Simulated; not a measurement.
# Calculations on C$_{2}$H$_{5}$BFN

### Relaxation

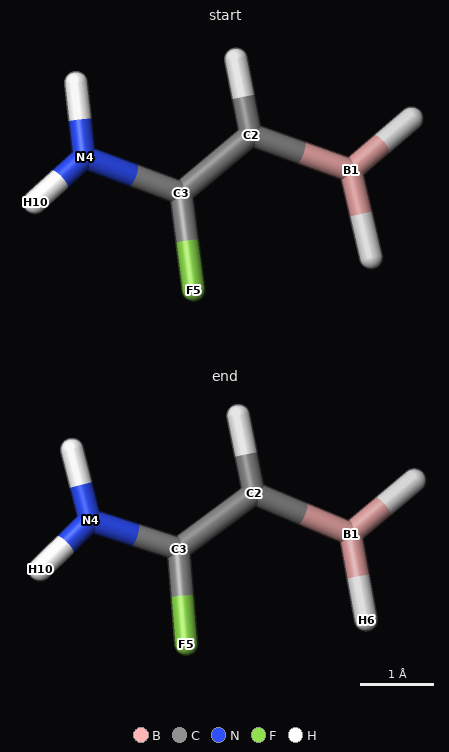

The structure of C$_{2}$H$_{5}$BFN before (top) and after (bottom) a relaxation, at one scale.

A stick model, seen at a tilt.

The run was meant to prepare an end point of a later path (torsion) calculation, from a guessed geometry; whether the relaxed structure still is that end point isn't judged here.

Level of theory: RKS PBE0-D4/def2-SVP. Settings: no spin polarisation; force threshold 0.015 eV/Å; at most 40 steps.

**What changed between the two?**

The energy falls by 0.726 eV in 5 geometry steps. Largest force component: 5.4 eV/Å at the start, 0.014 eV/Å at the end. The F atom moves most after the best rigid fit: 0.14 Å. By element the largest moves are F 0.14 Å, H 0.12 Å, C 0.09 Å, N 0.09 Å, B 0.05 Å. Among the contacts that change: C–N 1.500 → 1.344 Å, C–C 1.318 → 1.365 Å, B–H 1.172 → 1.212 Å, H–N 0.974 → 1.010 Å. Bond angles that change, for instance: C–N–H 114.4° → 120.4°, H–N–H 125.2° → 119.4°, C–C–N 122.4° → 127.9°.

### Relaxation

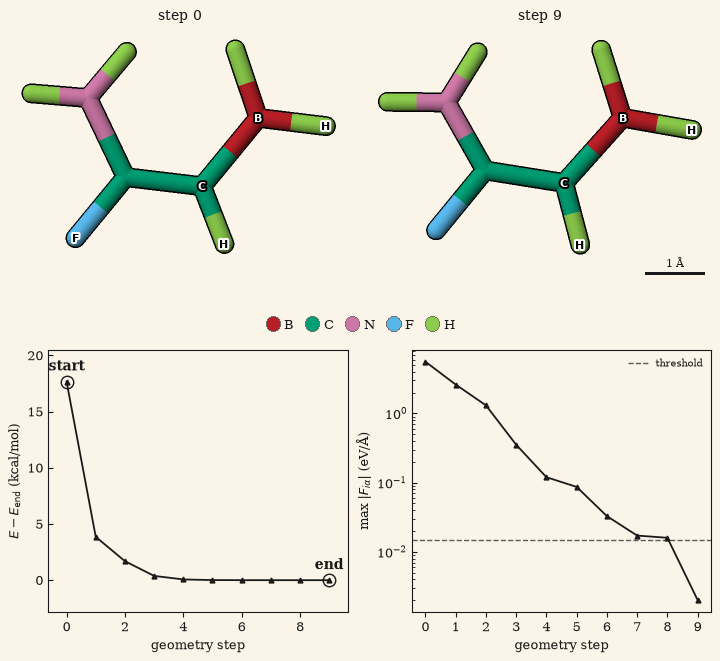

First and last geometry of a relaxation of C2H5BFN, with the history of the run. A stick model, seen face on.

The run was meant to prepare an end point of a later path (torsion) calculation, from a guessed geometry; whether the relaxed structure still is that end point isn't judged here.

The calculation used RKS PBE0-D4/def2-SVP.

Input
```yaml
crystal:
  periodic: [false, false, false]
  atoms:
    - { symbol: B, position_ang: [-1.6481, 0.2328, 0.928] }
    - { symbol: C, position_ang: [-0.5153, -0.3815, 0.1291] }
    - { symbol: C, position_ang: [0.5571, 0.3015, -0.2173] }
    - { symbol: "N", position_ang: [0.70247, 1.76697, 0.0679] }
    - { symbol: F, position_ang: [1.56798, -0.24567, -0.93162] }
    - { symbol: H, position_ang: [-1.6548, 1.428, 1.2439] }
    - { symbol: H, position_ang: [-2.6216, -0.3653, 1.1901] }
    - { symbol: H, position_ang: [-0.5695, -1.4046, -0.1507] }
    - { symbol: H, position_ang: [-0.08402, 2.17936, 0.59786] }
    - { symbol: H, position_ang: [1.50175, 2.24602, -0.21512] }
basis:
  gaussian: { orbitals: def2-SVP }
hamiltonian:
  xc: pbe0
  dispersion: d4
relax:
  f_tol: 0.015
  max_steps: 40
```

Launched with:
```bash
dft run input.yaml --threads 2 --pin off --max-ram 3072MiB --backend cpu --events-out ev --progress --plain --runs-dir out
```

### What do the curves and the structures tell?

It converged. The energy falls by 17.7 kcal/mol in 9 geometry steps. Largest force component: 5.6 eV/Å at the start, 0.002 eV/Å at the end. The largest moves after the best rigid fit, 0.16 Å, are those of H9 and H10. Largest moves by element: H 0.16 Å, F 0.14 Å, C 0.12 Å, N 0.08 Å, B 0.08 Å. Among the contacts that change: C3–N4 1.500 → 1.338 Å, C2–C3 1.318 → 1.370 Å, B1–H7 1.172 → 1.210 Å, N4–H10 0.974 → 1.009 Å. Bond angles that change, for instance: C2–C3–N4 122.4° → 128.6°, H9–N4–H10 125.2° → 120.8°, C3–C2–H8 118.1° → 113.8°.

### Path

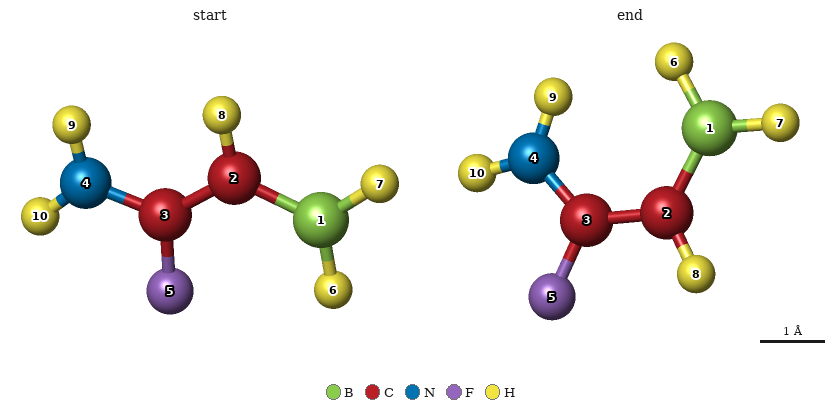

The two relaxed end points of a path for C2H5BFN. The picture is a ball-and-stick view, seen at a tilt.

All numbers below come from RKS PBE0-D4/def2-SVP.

Input
```yaml
crystal:
  periodic: [false, false, false]
  atoms:
    - { symbol: B, position_ang: [-1.663602, 0.270374, 0.903778] }
    - { symbol: C, position_ang: [-0.546882, -0.412936, 0.159321] }
    - { symbol: C, position_ang: [0.60078, 0.223293, -0.218077] }
    - { symbol: "N", position_ang: [1.649103, -0.291268, -0.884335] }
    - { symbol: F, position_ang: [0.80923, 1.499124, 0.056062] }
    - { symbol: H, position_ang: [-1.589493, 1.440162, 1.207547] }
    - { symbol: H, position_ang: [-2.658811, -0.35052, 1.207711] }
    - { symbol: H, position_ang: [-0.595755, -1.469162, -0.126965] }
    - { symbol: H, position_ang: [1.641468, -1.254984, -1.181629] }
    - { symbol: H, position_ang: [2.436962, 0.294816, -1.120412] }
basis:
  gaussian: { orbitals: def2-SVP }
hamiltonian:
  xc: pbe0
  dispersion: d4
neb:
  order_check: false
  images: 9
  f_tol: 0.05
  max_iterations: 60
  initial_path: idpp
  final_atoms:
    - { symbol: B, position_ang: [-1.41873662, 0.31366206, 0.72830986] }
    - { symbol: C, position_ang: [-0.55865568, -0.77663991, 0.16427184] }
    - { symbol: C, position_ang: [0.66989645, -0.5379204, -0.3929841] }
    - { symbol: "N", position_ang: [1.30023959, 0.63076336, -0.55647634] }
    - { symbol: F, position_ang: [1.39633915, -1.54134132, -0.86398453] }
    - { symbol: H, position_ang: [-1.04354516, 1.47507653, 0.71257694] }
    - { symbol: H, position_ang: [-2.50217341, 0.08490487, 1.21517032] }
    - { symbol: H, position_ang: [-0.84729663, -1.83080803, 0.15983004] }
    - { symbol: H, position_ang: [0.85561501, 1.47373363, -0.21965798] }
    - { symbol: H, position_ang: [2.2313173, 0.65746822, -0.94405504] }
```

Run as
```bash
dft run input.yaml --threads 2 --pin off --max-ram 3072MiB --backend cpu --events-out ev --progress --plain --runs-dir out
```

Question: Predict the minimum-energy path and its barrier.

Answer: The highest point, image 5, lies 27.3 kcal/mol above the start and 29.0 kcal/mol above the end; the end is at −1.7 kcal/mol relative to the start. The motion is a rotation about the C2–C3 bond by about 180°. No bond forms or breaks between the ends. Among the angles between lasting bonds that change up to the highest image: B1–C2–C3 123.3° → 115.8°, C3–C2–H8 114.5° → 118.5°. The band converged in 9 iterations. The largest component of the band force went from 1.7 to 0.025 eV/Å. The climbing image converged on the top of the path. Its vibrational analysis gives one imaginary mode (542i cm⁻¹), as a transition state must have.

Energies of the converged images:

```tsv
image	path (Å)	E (kcal/mol)
0	0.00	0.0
1	0.57	1.2
2	1.14	4.9
3	1.72	11.0
4	2.29	20.0
5	2.86	27.3
6	3.44	19.7
7	4.02	9.8
8	4.60	3.1
9	5.18	-0.7
10	5.76	-1.7
```

The geometry at the top of the path:

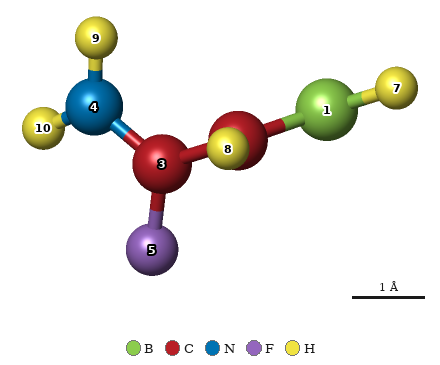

Wall times: PBE0-D4/def2-SVP relaxation (2 runs, 10 atoms), 12 to 18 s each; PBE0-D4/def2-SVP vibrational analysis, 75 s; PBE0-D4/def2-SVP path search (10 atoms), 2.3 min. They ran on 2 threads of Intel Xeon Platinum 8488C (Sapphire Rapids). Each time covers all that its run computed. The hosts were shared with other jobs. The program was a development build.
